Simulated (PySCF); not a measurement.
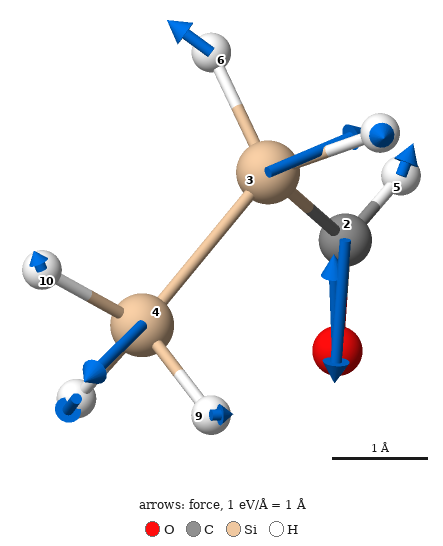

Starting geometry of CH₆OSi₂ with the computed forces as blue arrows. Style: ball-and-stick. Shown from a free direction.

The start comes from GFN2-xTB. Its atoms were then displaced at random by about 0.01 Å.

All numbers below come from PBE0-D3(BJ)/def2-SVP geometry optimisation, gas phase (PySCF 2.14.0, density-fitted response routines). 

Is this structure relaxed? If not, where do the atoms go?

It isn't relaxed: the largest force vector, on the C atom, is 1.61 eV/Å. The final displacements have little in common with the starting forces (cosine between the two patterns 0.09). After 16 geometry steps the energy has fallen by 16.1 kJ/mol. The atom that moves furthest after the best rigid fit is an H atom (0.48 Å). By element the largest moves are H 0.48 Å, O 0.15 Å, C 0.13 Å, Si 0.11 Å. Near-neighbour distances that change, for instance: Si–Si 2.261 → 2.341 Å, H–Si 1.463 → 1.493 Å, C–O 1.222 → 1.206 Å, C–H 1.116 → 1.126 Å. Among the angles between lasting bonds that change: C–Si–H 102.1° → 108.7°, Si–Si–H 119.4° → 113.6°, C–Si–H 103.9° → 108.5°. Among other motions, groups turn about Si–Si by about 25°. Cost: 40 s on 1 thread of Arm Neoverse V2 (shared host).
